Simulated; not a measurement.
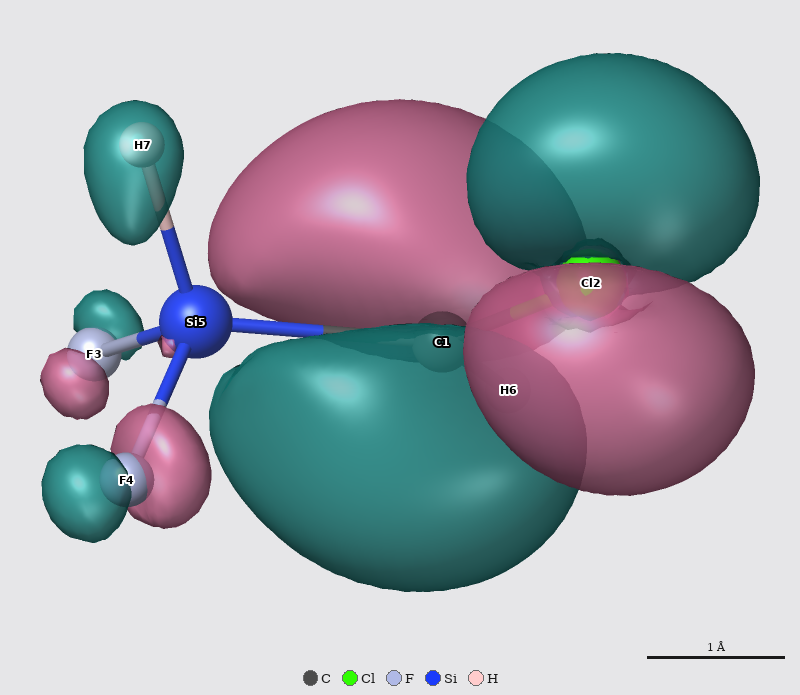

Figure 1: CH2ClF2Si (doublet). The HOMO (α) at ±0.08 Å⁻³ᐟ² (teal and pink are the two phases), seen from one side.

Geometry: r2SCAN-D4/def2-SVP.

Theory: isolated molecule in a Gaussian basis; Kohn-Sham density functional theory, functional PBE0.

```xyz
7

C     0.7300    0.2866   -0.5909
Cl   -0.4004    1.1090   -1.5871
F     1.3559   -1.5338    1.4193
F    -0.4171    0.2695    2.0148
Si    0.1053   -0.6984    0.8320
H     1.7767    0.4292   -0.8821
H    -1.0014   -1.6103    0.4795
```

Q: Describe this orbital and give its energy.

A: Its weight (Hirshfeld) is mainly on C1 (about 50 %) and Cl2 (about 35 %); π-antibonding (π*) across C1–Cl2. Its energy is −7.26 eV.

The run behind this (7 atoms in its input) took 6 s (wall time) on 2 threads of Intel Xeon 6975P-C (Granite Rapids). The host was shared, and the program was a development build.
